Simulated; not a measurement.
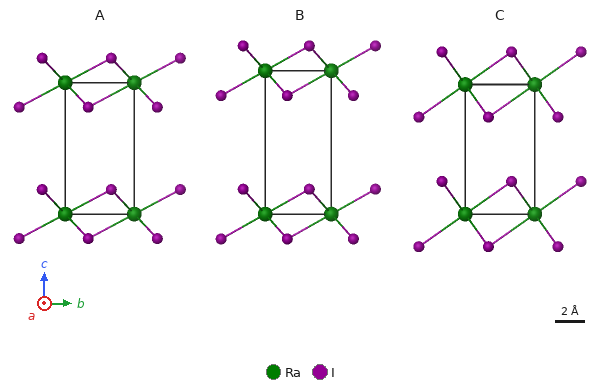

3 geometries from one relaxation of crystalline RaI2 (built on the CdI2 type) (coarse preliminary run), in shuffled order. A ball-and-stick model of the cell of the calculation, seen along the a axis.

All numbers below come from DFT PBEsol, scalar-relativistic, plane waves, PAW. Set-up: plane-wave cutoff 600 eV; k-point mesh 4 × 4 × 2; occupations gaussian; smearing width 0.05 eV; no spin polarisation; cell relaxed at fixed volume; force threshold 0.04 eV/Å; at most 40 steps.

Put them in the order of the run, from the start to the converged end.

C, A, B. They are steps 0, 3, 8, at +286 meV per atom, +28.8 meV per atom relative to the last. The largest moves relative to the cell, 0.78 Å, are those of I atoms. Ra stays in place. The drawn cell changes at constant volume: a = b 5.582 → 5.307 Å (−4.9 %), c 9.004 → 9.962 Å (+10.6 %). Near-neighbour distances that change, for instance: I–Ra 3.941 → 3.519 Å. Among the angles between lasting bonds that change: Ra–I–Ra 90.2° → 97.9°, I–Ra–I 89.8° → 82.1°, I–Ra–I 90.2° → 97.9°. The space group stays P-3m1 (No. 164). Over 7 accepted moves (8 points after the start) the energy falls by 286 meV per atom. Largest force component: 1 eV/Å at the start, 0.032 eV/Å at the end. Pressure: −2.61 GPa at the start and −0.13 GPa at the end. The SCF was repeated once at an unchanged geometry on a basis and grid sized afresh for the cell, which shifted the energy by less than 0.05 meV per atom at most. Cost: 50 s on 4 threads of Arm Neoverse N1, with other jobs on the host, peak memory 1.1 GiB.
